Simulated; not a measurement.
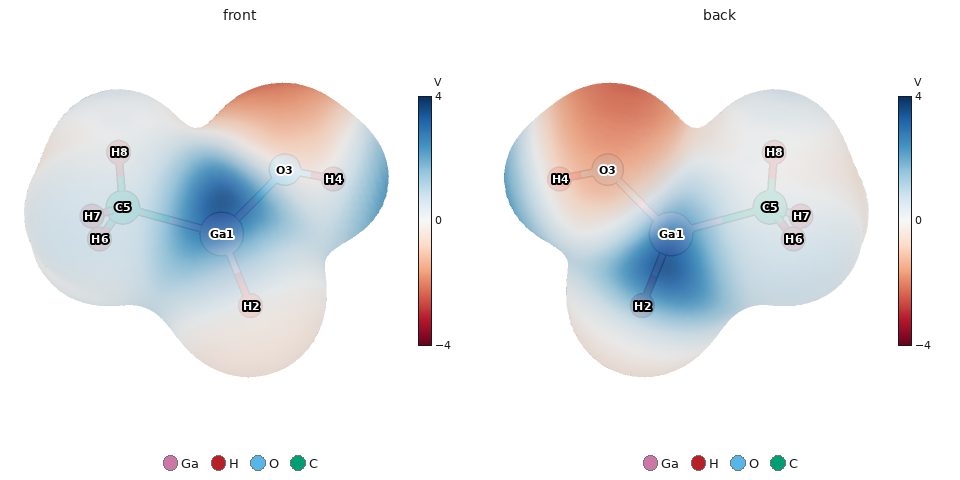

Figure. CH5GaO. The molecular electrostatic potential painted on the density surface at 0.002 e/bohr³, seen from the front and from behind; red is negative and blue positive.

These are results of RHF/def2-SVP, not measurements.

```xyz
8

Ga   -0.0580   -0.1441   -0.0556
H     0.1858   -0.0754    1.4999
O     1.3707   -0.4206   -1.0830
H     2.2242   -0.5216   -0.6950
C    -1.7800    0.0311   -1.0033
H    -2.4264   -0.8213   -0.7774
H    -2.3131    0.9330   -0.6941
H    -1.6244    0.0670   -2.0821
```

> Describe the electrostatic potential map.

The most negative region (about −2.2 V) lies over O3, the most positive (about +3.4 V) over Ga1. O3 is a likely acceptor of a hydrogen bond.

Timing: the run behind this (8 atoms in its input) took 31 s on one thread of Arm Neoverse N1, with a peak memory of 0.16 GiB. The host was shared, and the program was a development build.
